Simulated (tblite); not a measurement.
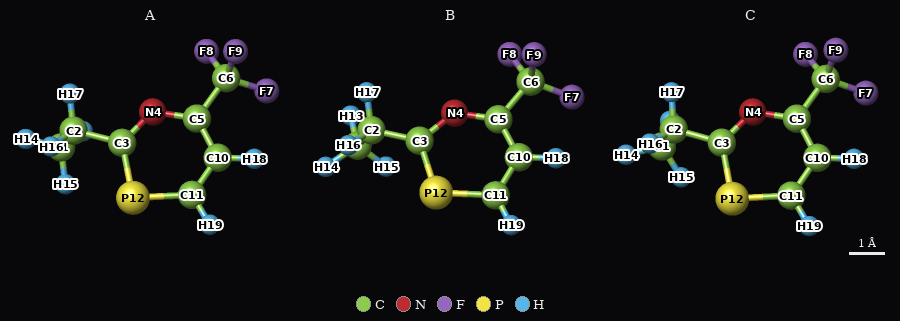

3 geometries from one relaxation of C7H7F3NP, in shuffled order. The picture is a ball-and-stick view, seen at a tilt.

These are results of tblite, GFN2-xTB geometry optimisation, gas phase, not measurements. 

### Put them in the order of the run, from the start to the converged end.

B, C, A. They are steps 0, 38, 85, at +23.5 kcal/mol, +2.02 kcal/mol relative to the last. After 85 geometry steps the energy has fallen by 23.5 kcal/mol. The largest move after the best rigid fit is that of H13, 1.05 Å. Largest moves by element: H 1.05 Å, F 0.25 Å, P 0.18 Å, C 0.17 Å, N 0.09 Å. Near-neighbour distances that change, for instance: C6–F8 1.380 → 1.333 Å, C2–H16 1.132 → 1.092 Å, C1–H14 1.123 → 1.087 Å, C6–F9 1.383 → 1.348 Å. Bond angles that change, for instance: N4–C3–P12 113.3° → 126.4°, C3–P12–C11 111.1° → 98.6°, C10–C11–P12 114.9° → 124.8°. Groups turn about C1–C2 by about 50°. The run took 0.81 s on 1 thread of Arm Neoverse V1, with other jobs on the host.
